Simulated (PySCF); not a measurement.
**C$_{4}$H$_{14}$N$_{2}$Si: density, localisation and related maps**

```xyz
21

C    -0.9024   -1.4914    0.7596
C    -0.8249   -0.1030    0.1074
C    -1.9786    0.0612   -0.8909
C    -0.9325    0.9720    1.1860
N     0.4203    0.0515   -0.6178
Si    1.9575    0.4188    0.0495
N     3.0273    0.0790   -1.2657
H    -0.0845   -1.6102    1.4659
H    -1.8452   -1.6177    1.2866
H    -0.8182   -2.2694    0.0033
H    -1.9275   -0.7068   -1.6605
H    -2.9384   -0.0183   -0.3866
H    -1.9158    1.0345   -1.3717
H    -0.1615    0.8311    1.9375
H    -0.8095    1.9568    0.7444
H    -1.9053    0.9213    1.6691
H     0.4448   -0.5755   -1.4100
H     1.9251    1.8183    0.5046
H     2.4557   -0.4356    1.1388
H     2.7973    0.4794   -2.1614
H     4.0074    0.2209   -1.0886
```

Geometry: GFN2-xTB.

Theory: PBE0/pcSseg-1, SCF density, gas phase, non-relativistic (PySCF).

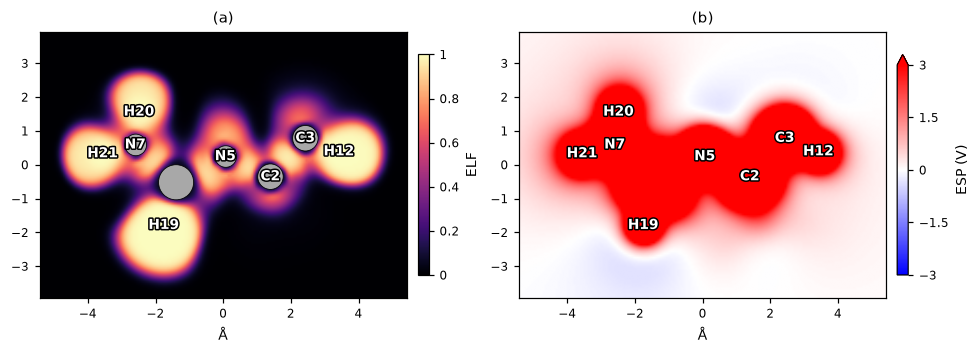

Figure 1. (a) electron localisation function; (b) electrostatic potential on the plane of atoms C3, C2 and N5. Grey discs cover the atomic cores in the ELF map.

Describe what can be read from this map.

Answer.
- Atoms in the plane: C, N and H.
- C–N (1.45 Å): the ELF peaks at about 0.90 between the atoms (localised, covalent bonding).
- C–C (1.53 Å): the ELF peaks at about 0.95 between the atoms, as expected for localised, covalent bonding.
- N–H (1.01 Å): the ELF climbs to about 1 towards the hydrogen, as it does in any bond to H: an ordinary covalent bond to hydrogen.
- C–H (1.09 Å): the ELF climbs to about 1 towards the hydrogen (an ordinary covalent bond to hydrogen).
- In this plane, outside the dense part of the molecule, the potential is most negative (−0.4 V) near H19.

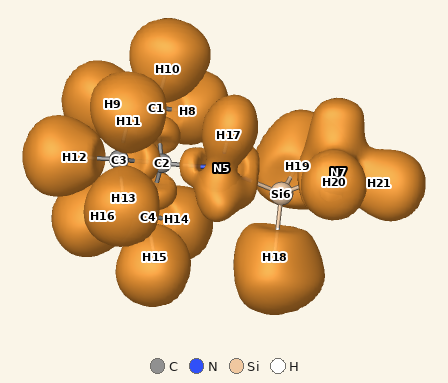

Figure 2. Isosurface of the electron localisation function at 0.75 (orange), seen at an oblique angle. Only the valence region is drawn (cores and ρ < 0.01 e/Å³ removed).

Identify the bonds, lone pairs and shells in this picture.

Answer. At this value the surface marks out three regions between bonded C–C atoms (shared pairs), eleven regions around hydrogen nuclei and two joined regions spread over several atoms (H, N), in which their bonds and any lone pairs are merged.

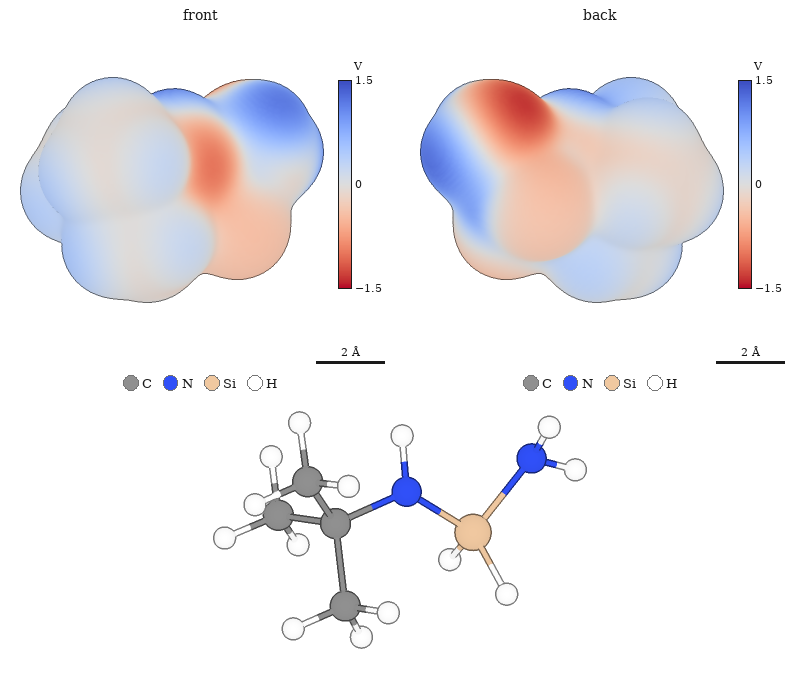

Figure 3. The electrostatic potential painted on the density surface at 0.001 e/bohr³, seen from the front and from behind; the colour scale runs from red (negative) to blue (positive). The bare structure is drawn below in the same view.

Describe the electrostatic potential map.

Answer. The most negative region (about −1.3 V, or −30 kcal/mol for a unit charge) lies over N7, the most positive (about +1.2 V, or +28 kcal/mol for a unit charge) over H20 and H21. N7 is a likely acceptor of a hydrogen bond.

How polar is the molecule by this calculation?

Answer. Its dipole moment is 0.68 D.

The PBE0/pcSseg-1 NMR shielding run behind this (21 atoms in its input) took 76 s of wall time on one thread of Arm Neoverse N1, with a peak memory of 0.87 GiB. The host was shared with other jobs.
